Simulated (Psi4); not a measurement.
# M06-L/6-31G(d) (spherical functions) run of C4H8S2 (1,3-dithiane)

What is the vertical ionisation energy of C4H8S2 (1,3-dithiane) at M06-L/6-31G* (spherical functions)? Input form: a Python script.

The results are computed with Psi4 1.11.

### 1 The molecule

The species is C4H8S2 (14 atoms), meant as a singlet with charge 0. SMILES: `C1CSCSC1`. The shape is that of a PBE0-D4/def2-TZVP optimisation. This is one conformer, not always the lowest.

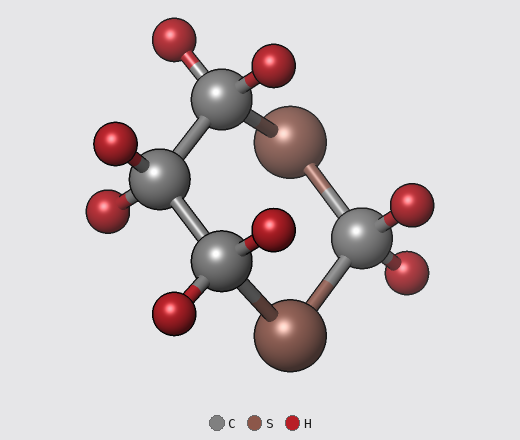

The structure, seen from a chosen angle (carbon grey, sulfur brown, hydrogen red).

### 2 Energy and forces at M06-L/6-31G(d) (spherical functions)

Input file job.py:

```python
import psi4

psi4.set_memory('2200 MB')
psi4.set_num_threads(1)
psi4.core.set_output_file('output.dat', False)

m = psi4.geometry("""
0 1
C
C 1 1.519078
S 2 1.804571 1 114.23269
C 3 1.798364 2 98.55358 1 58.39864
S 4 1.798365 3 115.14727 2 -60.2457
C 1 1.519074 2 113.39725 3 -65.77486
H 1 1.09324 6 109.65724 5 -57.16678
H 1 1.096883 7 107.5584 6 117.43685
H 2 1.095565 1 110.52611 7 -179.51067
H 2 1.091843 9 107.24087 1 -120.63167
H 4 1.093546 3 109.82728 2 64.33496
H 4 1.090624 11 108.1774 5 116.19801
H 6 1.091851 1 110.5984 7 60.90288
H 6 1.095562 13 107.24073 1 -120.58678
symmetry c1
no_reorient
no_com
""")

psi4.set_options({
    'puream': True,
    'e_convergence': 1e-09,
    'd_convergence': 1e-08,
    'scf_type': 'pk',
    'dft_radial_points': 99,
    'dft_spherical_points': 590,
})

result = psi4.gradient('m06-l/6-31G*', molecule=m)
print('gradient / Eh bohr^-1')
print(result.np.round(6))
```

On the command line:

```bash
$ python job.py
```

output.dat:

```text
[...]
  Running in c1 symmetry.
[...]
  Nuclear repulsion =  379.740404474606294
[...]
  Multiplicity = 1
[...]
  Nalpha       = 32
  Nbeta        = 32
[...]
    Number of basis functions: 108
[...]
   @RKS iter   1:  -953.20918018365182    2.21935e-03   7.14991e-03 ADIIS/DIIS
[...]
   @RKS iter  12:  -953.54539966154380   -2.23963e-11   9.97663e-09 DIIS
[...]
    Orbital Energies [Eh]
    ---------------------
    Doubly Occupied:
       1A    -88.517162     2A    -88.517156     3A    -10.108455
       4A    -10.089414     5A    -10.089399     6A    -10.070538
       7A     -7.881921     8A     -7.881919     9A     -5.794605
      10A     -5.794588    11A     -5.790503    12A     -5.790495
      13A     -5.781710    14A     -5.781705    15A     -0.815139
      16A     -0.739731    17A     -0.733713    18A     -0.602544
      19A     -0.598504    20A     -0.525963    21A     -0.451366
      22A     -0.426513    23A     -0.403914    24A     -0.402890
      25A     -0.382741    26A     -0.352975    27A     -0.344255
      28A     -0.327985    29A     -0.285405    30A     -0.282880
      31A     -0.205644    32A     -0.191133
[...]
  @RKS Final Energy:  -953.54539966154380
   => Energetics <=
    Nuclear Repulsion Energy =            379.7404044746062937
    One-Electron Energy =               -2066.1064599388028000
    Two-Electron Energy =                 809.0112034800686160
    DFT Exchange-Correlation Energy =     -76.1905476774159496
    Empirical Dispersion Energy =           0.0000000000000000
    VV10 Nonlocal Energy =                  0.0000000000000000
    Total Energy =                       -953.5453996615437973
[...]
 Multipole Moments:
 ------------------------------------------------------------------------------------
     Multipole            Electronic (a.u.)      Nuclear  (a.u.)        Total (a.u.)
 ------------------------------------------------------------------------------------
 L = 1.  Multiply by 2.5417464519 to convert [e a0] to [Debye]
 Dipole X            :         -0.2355853            0.4609297            0.2253444
 Dipole Y            :         -5.7198404            6.5715037            0.8516633
 Dipole Z            :          1.4006598           -1.4952211           -0.0945612
 Magnitude           :                                                    0.8860318
[...]
  -Total Gradient:
     Atom            X                  Y                   Z
    ------   -----------------  -----------------  -----------------
       1       -0.001699539934     0.000078767462    -0.001039606673
       2        0.000233180537    -0.001435801208     0.002468301766
       3        0.006375435890     0.003792048135    -0.006927613670
       4       -0.000556229778    -0.000239661172    -0.000267567205
       5       -0.001762687253     0.007452091161     0.006659351271
       6        0.001856145991    -0.002163916425    -0.000238766434
       7        0.002417081048     0.001060639821     0.001161122486
       8        0.000531390454    -0.002027787631     0.000865037287
       9       -0.002207264526    -0.002384198862    -0.000872664879
      10        0.001410938075    -0.001583818064    -0.000832765308
      11       -0.002872048014    -0.001074174445    -0.001431554123
      12       -0.001048518892     0.001472546754    -0.001025575562
[...]
```

On the terminal:

```text
gradient / Eh bohr^-1
[[-1.700e-03  7.900e-05 -1.040e-03]
 [ 2.330e-04 -1.436e-03  2.468e-03]
 [ 6.375e-03  3.792e-03 -6.928e-03]
 [-5.560e-04 -2.400e-04 -2.680e-04]
 [-1.763e-03  7.452e-03  6.659e-03]
 [ 1.856e-03 -2.164e-03 -2.390e-04]
 [ 2.417e-03  1.061e-03  1.161e-03]
 [ 5.310e-04 -2.028e-03  8.650e-04]
 [-2.207e-03 -2.384e-03 -8.730e-04]
 [ 1.411e-03 -1.584e-03 -8.330e-04]
 [-2.872e-03 -1.074e-03 -1.432e-03]
 [-1.049e-03  1.473e-03 -1.026e-03]
 [-3.500e-04 -7.910e-04  2.103e-03]
 [-2.370e-03 -2.313e-03 -6.030e-04]]
```

Wall time 61 s (1 thread of AMD EPYC 9B45 (Zen 5), shared host); peak memory 1.1 GiB.

### 3 The doublet cation at the same level

Input file c4h8s2.xyz:

```xyz
14
C4H8S2
C      1.256860     0.040180    -0.196830
C      0.416360     1.305280    -0.170760
S     -1.126430     1.188800    -1.099580
C     -1.858430    -0.204000    -0.228720
S     -0.906090    -1.728350    -0.288060
C      0.600660    -1.134640     0.508000
H      1.481600    -0.230780    -1.231840
H      2.209460     0.251520     0.304210
H      0.189930     1.594840     0.861300
H      0.957770     2.135640    -0.628470
H     -2.054570     0.070550     0.811470
H     -2.814020    -0.410640    -0.712050
H      1.269940    -1.997210     0.521250
H      0.376950    -0.881190     1.550100
```

Input file job.py:

```python
import psi4

psi4.set_memory('2200 MB')
psi4.set_num_threads(1)
psi4.set_output_file('run.log', False)

with open('c4h8s2.xyz') as f:
    atoms = ''.join(f.readlines()[2:])
geom = psi4.geometry('1 2\n' + atoms + 'symmetry c1\nno_reorient\nno_com')

psi4.set_options({
    'basis': '6-31G*',
    'reference': 'uks',
    'puream': True,
    'e_convergence': 1e-09,
    'd_convergence': 1e-08,
    'scf_type': 'pk',
    'dft_radial_points': 99,
    'dft_spherical_points': 590,
    'maxiter': 100,
})

energy_value = psi4.gradient('m06-l')
print('gradient / Eh bohr^-1')
print(energy_value.np.round(6))
```

On the command line:

```bash
$ python job.py
```

run.log, cut to the lines that bear on the results:

```text
[...]
  Running in c1 symmetry.
[...]
  Nuclear repulsion =  379.740440734128413
[...]
  Multiplicity = 2
[...]
  Nalpha       = 32
  Nbeta        = 31
[...]
    Number of basis functions: 108
[...]
   @UKS iter   1:  -952.96473457359423    2.46666e-01   6.75283e-03 ADIIS/DIIS
[...]
   @UKS iter  15:  -953.24924160767409   -6.02540e-12   9.62848e-09 DIIS
[...]
   @S^2 Observed:                7.543141072E-01
[...]
  @UKS Final Energy:  -953.24924160767409
   => Energetics <=
    Nuclear Repulsion Energy =            379.7404407341284127
    One-Electron Energy =               -2052.2512481940684665
    Two-Electron Energy =                 795.1277384740610614
    DFT Exchange-Correlation Energy =     -75.8661726217951440
    Empirical Dispersion Energy =           0.0000000000000000
    VV10 Nonlocal Energy =                  0.0000000000000000
    Total Energy =                       -953.2492416076740938
  UHF NO Occupations:
  HONO-2 :   30  A 1.9996842
  HONO-1 :   31  A 1.9988883
[...]
 Multipole Moments:
[...]
  -Total Gradient:
     Atom            X                  Y                   Z
    ------   -----------------  -----------------  -----------------
       1       -0.000090622427     0.001502577608     0.005426491048
       2        0.000042673590    -0.006443716608    -0.002753829191
       3       -0.010261244329     0.011886338082     0.008391834862
       4        0.016308499744    -0.003255849108    -0.016134999079
       5       -0.008822852657    -0.007183517390     0.013696310558
       6       -0.000749925085     0.004052819836    -0.005671338475
       7       -0.003083784361     0.000394880911     0.002259759216
       8        0.000131386669     0.000057424343     0.000170485415
       9        0.002654310343    -0.000555693596    -0.002720569759
      10       -0.001480385013    -0.001060090748     0.001326757305
      11        0.001359952354    -0.000356541585    -0.001649097774
      12        0.002950106828     0.000126180083    -0.000345727319
[...]
```

On the terminal:

```text
gradient / Eh bohr^-1
[[-9.1000e-05  1.5030e-03  5.4260e-03]
 [ 4.3000e-05 -6.4440e-03 -2.7540e-03]
 [-1.0261e-02  1.1886e-02  8.3920e-03]
 [ 1.6308e-02 -3.2560e-03 -1.6135e-02]
 [-8.8230e-03 -7.1840e-03  1.3696e-02]
 [-7.5000e-04  4.0530e-03 -5.6710e-03]
 [-3.0840e-03  3.9500e-04  2.2600e-03]
 [ 1.3100e-04  5.7000e-05  1.7000e-04]
 [ 2.6540e-03 -5.5600e-04 -2.7210e-03]
 [-1.4800e-03 -1.0600e-03  1.3270e-03]
 [ 1.3600e-03 -3.5700e-04 -1.6490e-03]
 [ 2.9500e-03  1.2600e-04 -3.4600e-04]
 [-1.6610e-03  1.3680e-03  6.5100e-04]
 [ 2.6550e-03 -5.5700e-04 -2.7230e-03]]
```

Wall time 2 min (1 thread of AMD EPYC 9B45 (Zen 5), shared host); peak memory 1.1 GiB.

### 4 Summary of results

Level: M06-L/6-31G* (spherical functions).

```
                                          quantity          value
                      singlet C4H8S2: total energy  -953.54540 Eh
                     singlet C4H8S2: dipole moment         2.25 D
                       singlet C4H8S2: HOMO energy       -5.20 eV
                       singlet C4H8S2: LUMO energy        0.05 eV
                     singlet C4H8S2: HOMO–LUMO gap        5.25 eV
          singlet C4H8S2: largest force on an atom     0.522 eV/Å
                      doublet cation: total energy  -953.24924 Eh
doublet cation: HOMO energy (highest over α and β)      -11.27 eV
 doublet cation: LUMO energy (lowest over α and β)      -10.82 eV
                              doublet cation: ⟨S²⟩          0.754
          doublet cation: largest force on an atom     1.192 eV/Å
vertical ionisation energy (to the doublet cation)       8.059 eV
```

In words: Removing an electron at fixed nuclei costs 8.06 eV (778 kJ/mol). The largest force (singlet C4H8S2) is 0.52 eV/Å: the shape isn't a stationary point for this species at this level. The negative HOMO energy of the first species, 5.20 eV, lies 2.86 eV below that difference.
